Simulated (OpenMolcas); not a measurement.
# [NO2]+ (SMILES O=[N+]=O): CCSD(T)/def2-SV(P)

What is the vertical ionisation energy of [NO2]+ at CCSD(T)/def2-SV(P)? 

The results are computed with OpenMolcas 26.06.

1 further run of the same task is left out (set aside as unsound or not needed).

### Step 1. The molecule

[NO2]+: 3 atoms, total charge +1, spin state singlet. SMILES: `O=[N+]=O`. The shape is that of a GFN2-xTB optimisation.

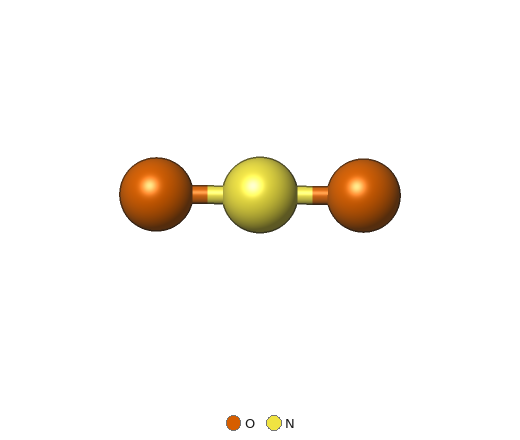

Viewed from a chosen angle; oxygen orange, nitrogen yellow.

### Step 2. The energy at CCSD(T)/def2-SV(P)

job.inp

```
* NO2 CCSD(T)
>>> EXPORT MOLCAS_PRINT=2

&GATEWAY
 BasLib
 $CurrDir
 Coord
 3
 angstrom
 O       -0.563200       0.911190      -0.206000
 N       -0.000010      -0.000010       0.000000
 O        0.563210      -0.911180       0.206000
 Basis
 def2-SVP
 Group
 NoSym

&SEWARD

&SCF
 Charge
 1
 PrOrbitals
 0

&RASSCF
 FileOrb
 $Project.ScfOrb
 Spin
 1
 Nactel
 0 0 0
 Inactive
 11
 Ras2
 0
 OutOrbitals
 Canonical
 OrbListing
 Nothing

&MOTRA
 JobIph
 Frozen
 3

&CCSDT
 CCT
 Triples
 2
 Iterations
 50
 Extrapolation
 5 4
```

The basis set def2-SV(P) is read from a file made from the Basis Set Exchange's data (not shown).

On the command line:

```bash
$ export MOLCAS_MEM=1860
$ pymolcas job.inp > job.log
```

Standard output:

```text
--- Start Module: gateway ---
[...]
--- Stop Module: gateway /rc=_RC_ALL_IS_WELL_ ---
[...]
      Basis functions           42
[...]
       Convergence after  13 Iterations
[...]
::    Total SCF energy                               -203.5159023341
[...]
      Total spin, S                                     0.0000000000
[...]
      Number of active orbitals                  0
[...]
      Spin quantum number                      0.0
[...]
      Active orbitals                            0
[...]
      Number of CSFs                             1
[...]
      Number of root(s) required                 1
[...]
      Convergence after  4 iterations
[...]
      Natural orbitals and occupation numbers for root  1
      ************************************************************************************************************************
      *                                                    Final results                                                     *
      ************************************************************************************************************************
[...]
::    RASSCF root number  1 Total energy:   -203.51590233
[...]
      Total electronic charge=   22.000000
      Total            charge=    1.000000
[...]
      Dipole Moment (debye):
      Origin of the operator (angstrom)=    0.0000    0.0000    0.0000
                   X= -7.9551E-06               Y= -8.9735E-05               Z=  1.1426E-05           Total=  9.0808E-05
      Center of Charge (angstrom)
[...]
--- Start Module: motra ---
[...]
      *** WARNING: Default frozen orbitals is overwritten by user input.
      *** Default values:   3
[...]
--- Stop Module: motra /rc=_RC_ALL_IS_WELL_ ---
--- Start Module: ccsdt ---
[...]
      Convergence after                    14  Iterations
      Total energy (diff) :    -204.04967281       0.00000002
[...]
 METHOD                       : CCSD+T(CCSD)+<T3(1)WT1> = CCSD(T)
[...]
       CCSD     =      -204.0496728106388
[...]
--- Stop Module: ccsdt /rc=_RC_ALL_IS_WELL_ ---
[...]
```

Wall time 4.5 s (1 thread of Arm Neoverse V2, shared host); peak memory 0.37 GiB.

### Step 3. Doublet [NO2]2+ at the same level

job.inp

```
>>> EXPORT MOLCAS_PRINT=2

&GATEWAY
  BasLib
  $CurrDir
  Coord
  3
  angstrom
  O       -0.563200       0.911190      -0.206000
  N       -0.000010      -0.000010       0.000000
  O        0.563210      -0.911180       0.206000
  Basis
  def2-SVP
  Group
  NoSym

&SEWARD

&SCF
  UHF
  Charge
  2
  Spin
  2
  PrOrbitals
  0

&RASSCF
  FileOrb
  $Project.UnaOrb
  Spin
  2
  Nactel
  1 0 0
  Inactive
  10
  Ras2
  1
  OutOrbitals
  Canonical
  OrbListing
  Nothing

&MOTRA
  JobIph
  Frozen
  3

&CCSDT
  CCT
  Triples
  3
  Iterations
  50
  Extrapolation
  5 4
```

The basis set def2-SV(P) is read from a file made from the Basis Set Exchange's data (not shown).

On the command line:

```bash
$ export MOLCAS_MEM=1860
$ pymolcas job.inp > job.log
```

Standard output:

```text
--- Start Module: gateway ---
[...]
--- Stop Module: gateway /rc=_RC_ALL_IS_WELL_ ---
[...]
      Basis functions           42
[...]
       Convergence after  23 Iterations
[...]
::    Total SCF energy                               -202.6669149749
[...]
      Total spin, S                                     0.6024924479
[...]
      Number of active orbitals                  1
[...]
      Spin quantum number                      0.5
[...]
      Active orbitals                            1
[...]
      Number of CSFs                             1
[...]
      Number of root(s) required                 1
[...]
      Convergence after 10 iterations
[...]
      printout of CI-coefficients larger than  0.05 for root  1
      energy=    -202.624407
      conf/sym  1     Coeff  Weight
             1  u   1.00000 1.00000
      Natural orbitals and occupation numbers for root  1
      sym 1:   1.000000
      ************************************************************************************************************************
      *                                                    Final results                                                     *
[...]
::    RASSCF root number  1 Total energy:   -202.62440726
[...]
      Total electronic charge=   21.000000
      Total            charge=    2.000000
[...]
      Dipole Moment (debye):
      Origin of the operator (angstrom)=    0.0000    0.0000    0.0000
                   X= -5.0863E-05               Y=  4.6687E-06               Z= -7.7604E-06           Total=  5.1663E-05
      Center of Charge (angstrom)
[...]
--- Start Module: motra ---
[...]
      *** WARNING: Default frozen orbitals is overwritten by user input.
      *** Default values:   3
[...]
--- Stop Module: motra /rc=_RC_ALL_IS_WELL_ ---
--- Start Module: ccsdt ---
[...]
      Convergence after                    15  Iterations
      Total energy (diff) :    -203.14944701       0.00000007
[...]
 METHOD                       : CCSD+T(CCSD)+<T3(1)WT1>+<T3(1)UT2> = CCSD(T)
[...]
       CCSD     =      -203.1494470058180
[...]
--- Stop Module: ccsdt /rc=_RC_ALL_IS_WELL_ ---
[...]
```

Run time: 5.4 s. Hardware: 1 thread of Arm Neoverse V2, shared host; peak memory 0.37 GiB.

### Step 4. What came out

Level: CCSD(T)/def2-SV(P), 3 core orbitals frozen.

| quantity | value |
| --- | --- |
| singlet [NO2]+: total energy | -204.07604 Eh |
| singlet [NO2]+: HOMO energy (Hartree–Fock orbitals) | -25.45 eV |
| singlet [NO2]+: LUMO energy (Hartree–Fock orbitals) | -5.96 eV |
| singlet [NO2]+: HOMO–LUMO gap (Hartree–Fock orbitals) | 19.49 eV |
| singlet [NO2]+: correlation energy (3 core orbitals frozen) | -560.1 mEh |
| singlet [NO2]+: (T) correction | -26.37 mEh |
| doublet [NO2]2+: total energy | -203.17328 Eh |
| doublet [NO2]2+: (T) correction | -23.84 mEh |
| vertical ionisation energy (to the doublet dication) | 24.565 eV |

**Reading.** The vertical ionisation energy comes to 24.57 eV (566 kcal/mol). The triples (singlet [NO2]+) make up 4.7 % of the correlation energy.
